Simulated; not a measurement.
Two G0W0 runs on WS2/WSe2 (heterobilayer).

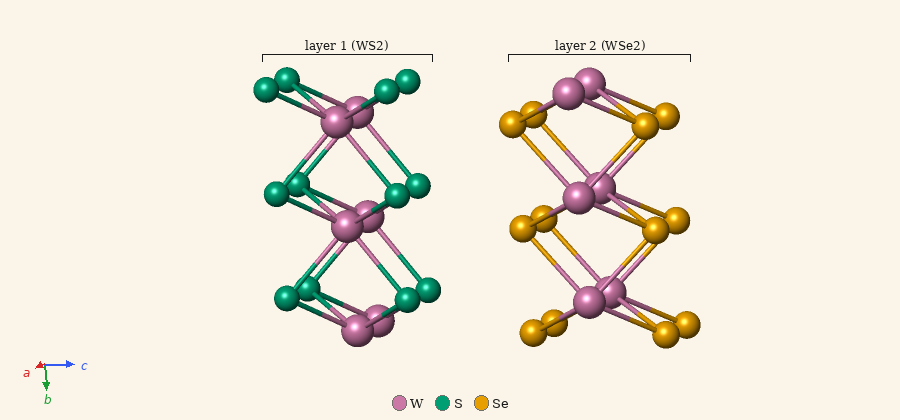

The structure (tungsten pink, sulfur teal, selenium orange). 2×3×1 cells are drawn.

The cell holds 6 atoms: 2 W, 2 S and 2 Se. Its edges and angles: a = 3.217 Å, b = 3.217 Å, c = 42.200 Å, α = 90.0°, β = 90.0°, γ = 120.0°. Regions: layer 1 (WS2), 3 atoms (1 W and 2 S); layer 2 (WSe2), 3 atoms (1 W and 2 Se). Vacuum lies along c.

```xyz
6
Lattice="3.2170 0.0000 0.0000 -1.6085 2.7860 0.0000 0.0000 0.0000 42.2000" Properties=species:S:1:pos:R:3
W     0.0000    1.8573   17.9011
S     1.6085    0.9287   19.4552
S     1.6085    0.9287   16.3458
W     1.6085    0.9287   24.1441
Se    0.0000    1.8573   25.8542
Se    0.0000    1.8573   22.4350
```

The structure was relaxed with PBE-D3(BJ). The runs that relaxed it are not among those shown. Spin-orbit coupling is left out unless a run names it. PAW set soft_1, made with PBE.

The first (start PBE, 9×9×1 mesh, 733 empty bands, screening to 90 eV; 1 × NVIDIA H100 80GB HBM3 (shared by 6 runs) with 3 threads of AMD EPYC 7R13 (Zen 3), shared host) gave, on its mesh: starting gap 0.98 eV, G0W0 gap 1.65 eV, mean of 1 + 4πα/V (set by the cell height) 3.75, 2.3 min.

**Question.** The second changes empty bands from 733 to 303 and screening cutoff (eV) from 90.0 to 50. What does it give?

It gave: starting gap 0.98 eV, G0W0 gap 1.66 eV, mean of 1 + 4πα/V (set by the cell height) 3.82, 68 s. The G0W0 gap moves by +0.02 eV, −0.0003 eV from the start and +0.02 eV from the correction. Σc changes by +0.28 eV at the valence top and +0.29 eV at the conduction bottom, and Σx − Vxc between them by −0.0001 eV.

Limits: not at the basis limit; coarse mesh for a sheet; no spin-orbit coupling.

[Paths, hosts, dates, memory and timing lines, banners, echoed tables and standing remarks are left out of the program output.]

[Logs are printed without paths, hosts, clocks, repeated set-up lines and the standing remarks that a program may print on its own settings, such as how far it seeks lower states.]

[Runs of the session that timed out or met a known fault of the program may be left out.]

[Cells called generated may have been cut or substituted from an entry of the Crystallography Open Database or the Materials Project.]

[Hosts, paths, dates, database ids (printed as entryN), source tags and the programs' standing remarks are cut or masked in the printed files.]
